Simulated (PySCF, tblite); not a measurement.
# C2H7N: deprotonation, NMR shifts

Aim: compute the deprotonation, NMR shifts of C2H7N (`CCN`).

Programs: tblite 0.8.0 and PySCF 2.14.0, with routines of our own; each step states its level. All values are computed. Atoms count from 0.

## 1. The system as given

10 atoms, charge 0, multiplicity 1; geometry from: start built from the parent or by distance geometry.

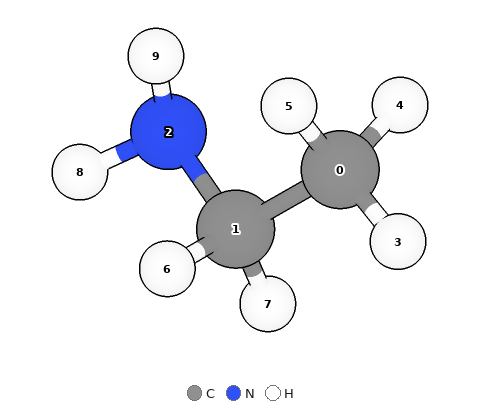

The starting geometry (carbon grey, nitrogen blue, hydrogen white).

## 2. Optimising the geometry with GFN2-xTB

Job settings and geometry (Å):

```
{"job": {"kind": "relax", "xc": "GFN2-xTB", "basis": "xTB"}, "charge": 0, "multiplicity": 1}
C      1.031900     0.452300    -0.004700
C     -0.092700    -0.529300    -0.277800
N     -1.354500     0.135000    -0.139300
H      1.992100     0.003500    -0.197900
H      0.932200     1.375800    -0.578200
H      0.874900     0.771700     1.059600
H     -0.021100    -1.268200     0.575500
H     -0.002600    -1.045300    -1.214800
H     -2.066800    -0.632700     0.013500
H     -1.275700     0.746500     0.719200
```

Command:

```sh
> OMP_NUM_THREADS=1 python redox_run.py task.json out
```

One launch serves the whole session: the jobs run in the order shown.

Output:

```text
step      E/eV     max force
  0    -292.29071    1.947
  1    -292.42341    0.788
  2    -292.46134    0.591
  3    -292.51207    0.593
  4    -292.54386    0.482
  5    -292.55658    0.343
  6    -292.56815    0.392
  7    -292.57747    0.316
  8    -292.58230    0.177
  9    -292.58475    0.137
 10    -292.58610    0.117
 11    -292.58724    0.117
 12    -292.58836    0.105
 13    -292.58936    0.085
 14    -292.59016    0.090
 15    -292.59079    0.078
 16    -292.59151    0.100
 17    -292.59258    0.103
 18    -292.59412    0.124
 19    -292.59583    0.130
 20    -292.59728    0.099
 21    -292.59851    0.132
 22    -292.59995    0.133
 23    -292.60151    0.123
 24    -292.60265    0.095
 25    -292.60329    0.065
 26    -292.60370    0.057
 27    -292.60406    0.045
 28    -292.60433    0.047
 29    -292.60447    0.041
 30    -292.60459    0.031
 31    -292.60470    0.027
 32    -292.60479    0.020
 33    -292.60485    0.022
 34    -292.60489    0.023
 35    -292.60496    0.021
 36    -292.60503    0.024
 37    -292.60509    0.020
 38    -292.60512    0.016
 39    -292.60515    0.011
 40    -292.60517    0.008
```

Relaxation path: (not every step is listed)

```
step  energy from step 0 (eV)  largest force (eV/Å)
   0                   0.0000                1.9471
   1                  -0.1327                0.7875
   2                  -0.1706                0.5915
   3                  -0.2214                0.5934
   4                  -0.2532                0.4825
   5                  -0.2659                0.3428
   6                  -0.2774                0.3918
   7                  -0.2868                0.3158
   8                  -0.2916                0.1767
  10                  -0.2954                0.1175
  12                  -0.2977                0.1051
  14                  -0.2995                0.0901
  16                  -0.3008                0.1004
  18                  -0.3034                0.1241
  20                  -0.3066                0.0993
  22                  -0.3092                0.1334
  24                  -0.3119                0.0953
  26                  -0.3130                0.0572
  28                  -0.3136                0.0474
  30                  -0.3139                0.0309
  32                  -0.3141                0.0200
  34                  -0.3142                0.0231
  35                  -0.3143                0.0206
  36                  -0.3143                0.0240
  37                  -0.3144                0.0202
  38                  -0.3144                0.0157
  39                  -0.3144                0.0112
  40                  -0.3145                0.0084
```

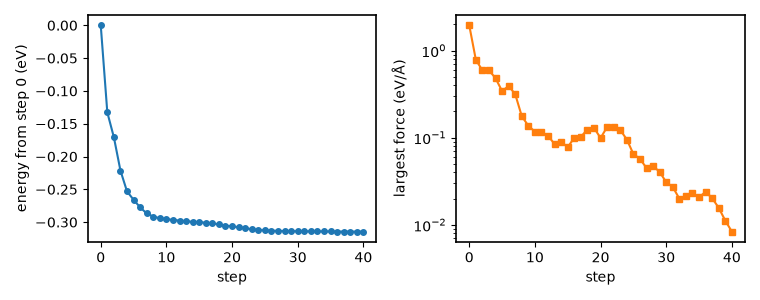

Energy and largest force along the relaxation.

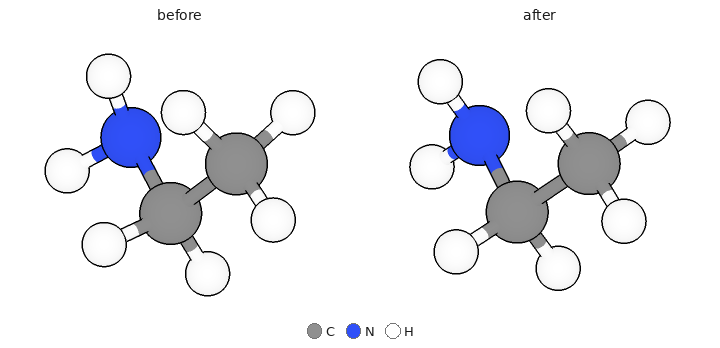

The geometry before (left) and after (right).

Distances of close pairs at the start and the end, largest changes first:

```
 bond  before (Å)  after (Å)  change (Å)
N2–H8       1.058      1.014      -0.044
N2–H9       1.057      1.015      -0.042
C0–H5       1.122      1.088      -0.034
C1–H6       1.131      1.104      -0.027
C1–N2       1.433      1.455      +0.022
C1–H7       1.073      1.094      +0.020
C0–H3       1.077      1.087      +0.009
C0–C1       1.518      1.523      +0.005
```

The end geometry stands in the next job.

## 3. Harmonic vibrations with GFN2-xTB

Job settings and geometry (Å):

```
{"job": {"kind": "ir", "xc": "GFN2-xTB", "basis": "xTB"}, "charge": 0, "multiplicity": 1}
C      1.052263     0.471612     0.006699
C     -0.080384    -0.531041    -0.169746
N     -1.361548     0.151633    -0.075660
H      2.012610    -0.006201    -0.167413
H      0.927887     1.289461    -0.697300
H      1.045292     0.880313     1.015083
H      0.033918    -1.343170     0.570038
H     -0.023496    -0.976861    -1.166818
H     -2.125510    -0.503273    -0.200175
H     -1.463267     0.576836     0.840237
```

Output:

```text
mode    cm-1     km/mol
  1     214.1      6.02
  2     274.3     46.03
  3     392.4      4.90
  4     830.4     17.53
  5     914.4     89.54
  6     954.2     26.05
  7     993.6      0.85
  8    1135.5     11.31
  9    1148.3     60.98
 10    1226.1      6.38
 11    1279.1      8.54
 12    1361.2     13.38
 13    1407.3      9.25
 14    1489.8      1.70
 15    1494.0      2.56
 16    1500.4      2.20
 17    1566.6     27.70
 18    2808.7    125.44
 19    2960.7     41.89
 20    3029.2     48.05
 21    3043.9     34.72
 22    3054.3     26.76
 23    3386.8     12.55
 24    3420.3     13.49
ZPE 238.569  H(298)-E 252.729  G(298)-E 171.435 kJ/mol  S 272.66 J/(mol K)
```

The strongest bands and the atoms that carry them (share of the mass-weighted mode):

```
cm⁻¹  km/mol                               atoms
 274    46.0                    H8 45 %, H9 37 %
 914    89.5  N2 22 %, H9 20 %, H8 17 %, H3 11 %
1148    61.0  C1 30 %, N2 15 %, H4 14 %, H6 14 %
1567    27.7                    H9 46 %, H8 44 %
2809   125.4                             H6 93 %
2961    41.9                             H7 92 %
3029    48.0                             H5 91 %
3044    34.7                             H3 93 %
```

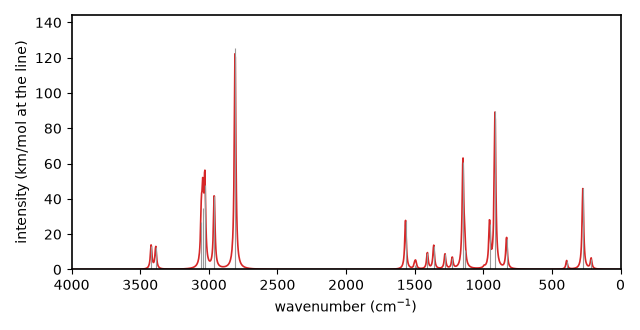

The infrared spectrum from these modes, unscaled. Lines are broadened to a width of 14 cm⁻¹ (Lorentzian).

## 4. Relaxing the molecule at PBE0-D3(BJ)/ma-def2-SVP

Settings changed since step 3:

```diff
@@ -1,2 +1,2 @@
-{"job": {"kind": "ir", "xc": "GFN2-xTB", "basis": "xTB"}, "charge": 0, "multiplicity": 1}
+{"job": {"xc": "PBE0", "basis": "ma-def2-SVP", "d3": "d3bj", "grid": 1, "kind": "geom"}, "charge": 0, "multiplicity": 1}
 C      1.052263     0.471612     0.006699
```

Output:

```text
step   0  E = -134.91982674  max force = 0.011669
step   1  E = -134.92064136  max force = 0.002841
step   2  E = -134.92066036  max force = 0.000203
step   3  E = -134.92066153  max force = 0.000074
optimisation converged
```

Wall time 5.9 s (1 thread of Arm Neoverse V2, shared host).

Relaxation path:

```
step  energy from step 0 (eV)  largest force component (eV/Å)
   0                   0.0000                          0.6000
   1                  -0.0222                          0.1461
   2                  -0.0227                          0.0104
   3                  -0.0227                          0.0038
```

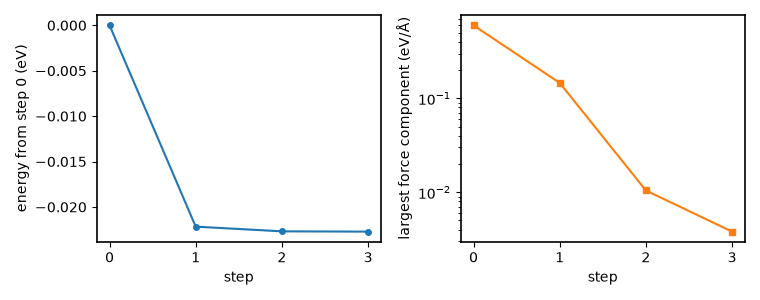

Energy and largest force along the relaxation.

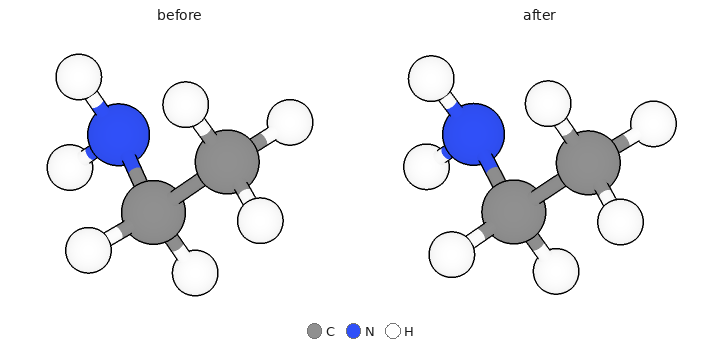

Before and after, at one scale.

Distances of close pairs at the start and the end, largest changes first:

```
 bond  before (Å)  after (Å)  change (Å)
C0–H5       1.088      1.103      +0.015
C0–H4       1.086      1.100      +0.014
C0–H3       1.087      1.101      +0.014
C1–H7       1.094      1.103      +0.009
C1–H6       1.104      1.111      +0.007
C0–C1       1.523      1.517      -0.006
C1–N2       1.455      1.451      -0.003
N2–H9       1.015      1.018      +0.003
```

The next job starts from the end point, and lists it.

```
                         at the end point                 value
  point group (found at 0.08 Å tolerance)                    C1
rotational constants (GHz, main isotopes)  32.980, 8.945, 7.865
                        dipole moment (D)                  1.33
```

## 5. Harmonic vibrations (C2H7N): PBE0-D3(BJ)/ma-def2-SVP

Job settings and geometry (Å):

```
{"job": {"xc": "PBE0", "basis": "ma-def2-SVP", "d3": "d3bj", "grid": 2, "kind": "hessian"}, "charge": 0, "multiplicity": 1}
C      1.050218     0.476251    -0.018715
C     -0.087456    -0.514779    -0.178328
N     -1.374215     0.135542    -0.011846
H      2.024986    -0.011317    -0.172216
H      0.952511     1.300996    -0.740626
H      1.055878     0.914741     0.992971
H      0.074351    -1.364438     0.519075
H     -0.054359    -0.944244    -1.193830
H     -2.146904    -0.506798    -0.164439
H     -1.477389     0.522673     0.923664
```

Output:

```text
coarse grid: 7576 points
cycle   1  E = -134.8740032979  dE =  4.572e-02  |g| = 3.516e-01  |ddm| = 2.881e+00
cycle   2  E = -134.8593794809  dE =  1.462e-02  |g| = 4.416e-01  |ddm| = 1.051e+00
cycle   3  E = -134.9058877186  dE = -4.651e-02  |g| = 3.562e-02  |ddm| = 5.554e-01
cycle   4  E = -134.9061061818  dE = -2.185e-04  |g| = 1.708e-02  |ddm| = 5.209e-02
cycle   5  E = -134.9061734240  dE = -6.724e-05  |g| = 2.764e-03  |ddm| = 1.770e-02
cycle   6  E = -134.9061752102  dE = -1.786e-06  |g| = 5.058e-04  |ddm| = 3.998e-03
final grid: 71016 points
cycle   7  E = -134.9206777577  dE = -1.515e-05  |g| = 6.782e-03  |ddm| = 2.883e-02
cycle   8  E = -134.9206719080  dE =  5.850e-06  |g| = 8.440e-03  |ddm| = 1.451e-02
cycle   9  E = -134.9206895834  dE = -1.768e-05  |g| = 4.825e-04  |ddm| = 8.038e-03
cycle  10  E = -134.9206896320  dE = -4.866e-08  |g| = 1.557e-04  |ddm| = 6.965e-04
cycle  11  E = -134.9206896373  dE = -5.298e-09  |g| = 1.998e-05  |ddm| = 1.633e-04
cycle  12  E = -134.9206896374  dE = -1.078e-10  |g| = 4.760e-06  |ddm| = 3.748e-05
cycle  13  E = -134.9206896374  dE = -7.446e-12  |g| = 1.460e-06  |ddm| = 6.480e-06
converged SCF energy = -134.9206896374

mode    cm-1
  1     247.3
  2     280.5
  3     419.3
  4     785.0
  5     823.6
  6     920.0
  7    1003.8
  8    1138.5
  9    1147.4
 10    1250.6
 11    1322.7
 12    1375.7
 13    1429.1
 14    1460.6
 15    1472.0
 16    1496.0
 17    1638.4
 18    2973.1
 19    3051.3
 20    3084.3
 21    3141.9
 22    3161.4
 23    3559.6
 24    3652.1
ZPE 244.244  H(298)-E 258.274  G(298)-E 177.336 kJ/mol  S 271.47 J/(mol K)
```

It took 60 s on 1 thread of Arm Neoverse V2, shared host; peak memory 1.4 GiB.

Zero-point energy 244.24 kJ/mol (xTB gave 238.57).

## 6. Single point (C₂H₇N): wB97X-D3(BJ)/ma-def2-TZVP

Geometry: PBE0-D3(BJ)/ma-def2-SVP.

Settings changed since step 5:

```diff
@@ -1,2 +1,2 @@
-{"job": {"xc": "PBE0", "basis": "ma-def2-SVP", "d3": "d3bj", "grid": 2, "kind": "hessian"}, "charge": 0, "multiplicity": 1}
+{"job": {"kind": "sp", "xc": "wB97X", "basis": "ma-def2-TZVP", "d3": "d3bj", "grid": 2}, "charge": 0, "multiplicity": 1}
 C      1.050218     0.476251    -0.018715
```

Output:

```text
coarse grid: 7576 points
cycle   1  E = -135.2845027707  dE =  1.476e-01  |g| = 2.941e-01  |ddm| = 1.938e+00
cycle   2  E = -135.2963251678  dE = -1.182e-02  |g| = 2.269e-01  |ddm| = 4.793e-01
cycle   3  E = -135.3059450850  dE = -9.620e-03  |g| = 3.186e-02  |ddm| = 1.662e-01
cycle   4  E = -135.3061895029  dE = -2.444e-04  |g| = 9.325e-03  |ddm| = 3.041e-02
cycle   5  E = -135.3062130329  dE = -2.353e-05  |g| = 2.928e-03  |ddm| = 1.141e-02
cycle   6  E = -135.3062158298  dE = -2.797e-06  |g| = 6.494e-04  |ddm| = 3.735e-03
final grid: 71016 points
cycle   7  E = -135.2946680205  dE = -3.285e-05  |g| = 2.582e-03  |ddm| = 2.654e-02
cycle   8  E = -135.2946690444  dE = -1.024e-06  |g| = 1.787e-03  |ddm| = 3.456e-03
cycle   9  E = -135.2946697446  dE = -7.003e-07  |g| = 2.249e-04  |ddm| = 1.108e-03
cycle  10  E = -135.2946697653  dE = -2.060e-08  |g| = 1.084e-04  |ddm| = 3.875e-04
cycle  11  E = -135.2946697685  dE = -3.259e-09  |g| = 3.054e-05  |ddm| = 1.088e-04
converged SCF energy = -135.2946697685
```

Run time: 3 s. Hardware: 1 thread of Arm Neoverse V2, shared host; peak memory 0.56 GiB.

## 7. Relaxing the molecule with GFN2-xTB

This step treats C₂H₆N−, `CC[NH-]`.

Job settings and geometry (Å):

```
{"job": {"kind": "relax", "xc": "GFN2-xTB", "basis": "xTB"}, "charge": -1, "multiplicity": 1}
C      1.066500     0.470100    -0.024000
C     -0.098200    -0.506100    -0.201300
N     -1.356800     0.127900    -0.008700
H      2.022500     0.003300    -0.192800
H      0.949300     1.297200    -0.729300
H      1.044900     0.913000     0.984200
H      0.074800    -1.358600     0.508100
H     -0.042900    -0.935200    -1.188800
H     -1.468400     0.515800     0.922400
```

Output:

```text
step      E/eV     max force
  0    -281.57820    2.477
  1    -281.70257    0.811
  2    -281.73932    0.488
  3    -281.75720    0.273
  4    -281.76198    0.185
  5    -281.76550    0.186
  6    -281.76890    0.159
  7    -281.77157    0.149
  8    -281.77304    0.118
  9    -281.77417    0.098
 10    -281.77542    0.126
 11    -281.77653    0.132
 12    -281.77725    0.094
 13    -281.77770    0.049
 14    -281.77806    0.056
 15    -281.77836    0.049
 16    -281.77858    0.044
 17    -281.77877    0.041
 18    -281.77897    0.046
 19    -281.77917    0.041
 20    -281.77932    0.035
 21    -281.77944    0.036
 22    -281.77957    0.039
 23    -281.77971    0.040
 24    -281.77982    0.026
 25    -281.77987    0.022
 26    -281.77991    0.021
 27    -281.77995    0.018
 28    -281.77998    0.014
 29    -281.77999    0.008
```

Step by step:

```
step  energy from step 0 (eV)  largest force (eV/Å)
   0                   0.0000                2.4769
   1                  -0.1244                0.8111
   2                  -0.1611                0.4879
   3                  -0.1790                0.2733
   4                  -0.1838                0.1852
   5                  -0.1873                0.1857
   6                  -0.1907                0.1589
   7                  -0.1934                0.1494
   8                  -0.1948                0.1183
   9                  -0.1960                0.0977
  10                  -0.1972                0.1257
  11                  -0.1983                0.1320
  12                  -0.1990                0.0936
  13                  -0.1995                0.0494
  14                  -0.1999                0.0563
  15                  -0.2002                0.0486
  16                  -0.2004                0.0439
  17                  -0.2006                0.0408
  18                  -0.2008                0.0455
  19                  -0.2010                0.0414
  20                  -0.2011                0.0353
  21                  -0.2012                0.0364
  22                  -0.2014                0.0389
  23                  -0.2015                0.0403
  24                  -0.2016                0.0257
  25                  -0.2017                0.0219
  26                  -0.2017                0.0210
  27                  -0.2018                0.0181
  28                  -0.2018                0.0145
  29                  -0.2018                0.0083
```

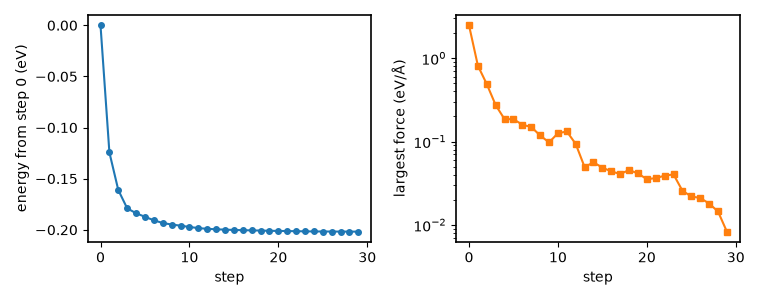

Energy and largest force along the relaxation.

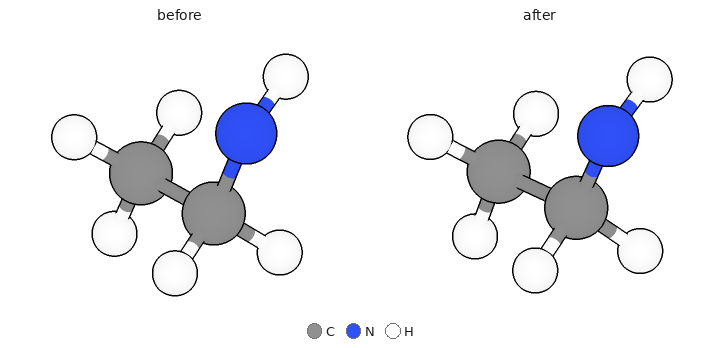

The geometry before (left) and after (right).

Close pairs (by a distance rule), those that changed most:

```
 bond  before (Å)  after (Å)  change (Å)
C0–C1       1.530      1.603      +0.073
C1–H6       1.122      1.181      +0.059
C1–N2       1.422      1.371      -0.051
C1–H7       1.078      1.110      +0.032
N2–H8       1.015      1.039      +0.024
C0–H3       1.077      1.095      +0.018
C0–H5       1.101      1.091      -0.010
C0–H4       1.093      1.090      -0.003
```

The next job starts from the end point, and lists it.

## 8. Harmonic vibrations with GFN2-xTB

Job settings and geometry (Å):

```
{"job": {"kind": "ir", "xc": "GFN2-xTB", "basis": "xTB"}, "charge": -1, "multiplicity": 1}
C      1.096576     0.502235    -0.023602
C     -0.171871    -0.465163    -0.177606
N     -1.423521     0.080961    -0.053771
H      2.035404    -0.032954    -0.200964
H      1.016761     1.324866    -0.734418
H      1.119762     0.920938     0.983840
H      0.117064    -1.345773     0.554709
H     -0.078631    -0.910191    -1.190028
H     -1.519897     0.452492     0.911630
```

Output:

```text
mode    cm-1     km/mol
  1     211.8      0.75
  2     359.0     31.26
  3     460.0    123.23
  4     717.5     90.49
  5     795.7      5.83
  6     935.6     39.99
  7    1019.8     90.86
  8    1107.0    496.19
  9    1252.6      7.19
 10    1325.0     60.82
 11    1348.4    130.38
 12    1423.2     17.12
 13    1442.9    165.14
 14    1511.8      4.59
 15    1522.9      5.72
 16    1867.2    722.54
 17    2727.3    303.99
 18    2896.5    217.01
 19    2968.6    108.81
 20    2985.1     91.46
 21    3041.9    380.53
ZPE 190.924  H(298)-E 204.769  G(298)-E 124.342 kJ/mol  S 269.75 J/(mol K)
```

Which atoms move in the most intense modes:

```
cm⁻¹  km/mol                      atoms
 460   123.2  H8 42 %, N2 26 %, C1 15 %
1107   496.2           C1 46 %, N2 31 %
1348   130.4           H6 45 %, H7 24 %
1443   165.1           H6 46 %, H7 46 %
1867   722.5                    H6 88 %
2727   304.0                    H7 93 %
2896   217.0                    H3 93 %
3042   380.5                    H8 93 %
```

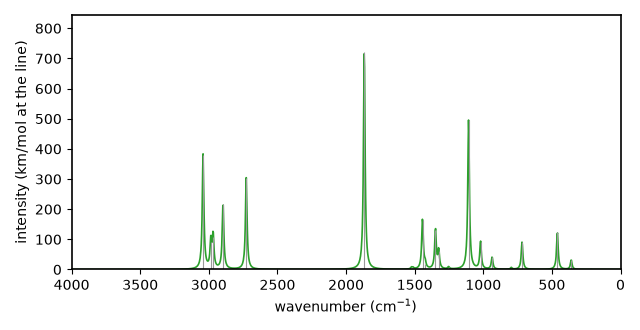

The infrared spectrum from these modes, unscaled. Lines are broadened to a width of 14 cm⁻¹ (Lorentzian).

## 9. Geometry optimisation at PBE0-D3(BJ)/ma-def2-SVP

This step treats C₂H₆N−, `CC[NH-]`.

Settings changed since step 8:

```diff
@@ -1,2 +1,2 @@
-{"job": {"kind": "ir", "xc": "GFN2-xTB", "basis": "xTB"}, "charge": -1, "multiplicity": 1}
+{"job": {"xc": "PBE0", "basis": "ma-def2-SVP", "d3": "d3bj", "grid": 1, "kind": "geom"}, "charge": -1, "multiplicity": 1}
 C      1.096576     0.502235    -0.023602
```

Output:

```text
step   0  E = -134.26557904  max force = 0.033458
step   1  E = -134.26644911  max force = 0.016565
step   2  E = -134.26810456  max force = 0.009959
step   3  E = -134.26698225  max force = 0.020198
step   4  E = -134.26819989  max force = 0.010714
step   5  E = -134.26852899  max force = 0.001308
step   6  E = -134.26854821  max force = 0.000285
step   7  E = -134.26854856  max force = 0.000191
optimisation converged
```

Wall time 10 s (1 thread of Arm Neoverse V2, shared host).

Step by step: (the energy doesn't fall at every step)

```
step  energy from step 0 (eV)  largest force component (eV/Å)
   0                   0.0000                          1.7205
   1                  -0.0237                          0.8518
   2                  -0.0687                          0.5121
   3                  -0.0382                          1.0386
   4                  -0.0713                          0.5509
   5                  -0.0803                          0.0673
   6                  -0.0808                          0.0147
   7                  -0.0808                          0.0098
```

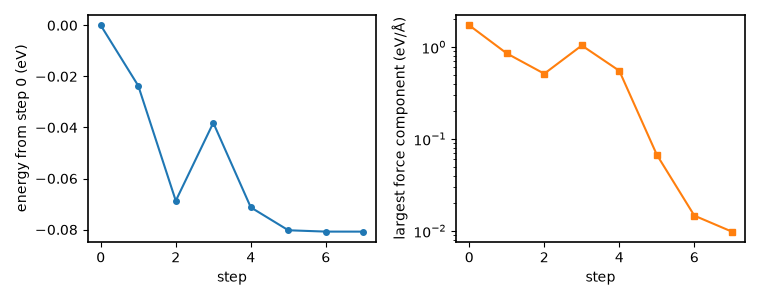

Energy and largest force along the relaxation.

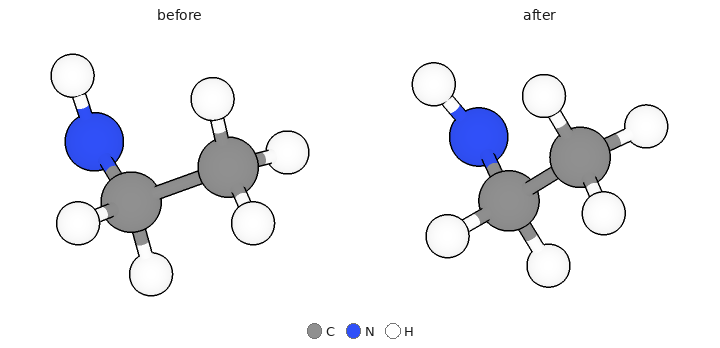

Before and after, at one scale.

Close pairs (by a distance rule), those that changed most:

```
 bond  before (Å)  after (Å)  change (Å)
C0–C1       1.603      1.549      -0.054
C1–N2       1.371      1.412      +0.041
C1–H6       1.181      1.141      -0.040
C0–H3       1.095      1.114      +0.019
C0–H4       1.090      1.105      +0.015
C0–H5       1.091      1.106      +0.014
N2–H8       1.039      1.028      -0.011
C1–H7       1.110      1.116      +0.006
```

The end geometry stands in the next job.

```
                         at the end point                 value
  point group (found at 0.08 Å tolerance)                    C1
rotational constants (GHz, main isotopes)  35.545, 9.130, 8.181
```

[end of part 1 of 4]
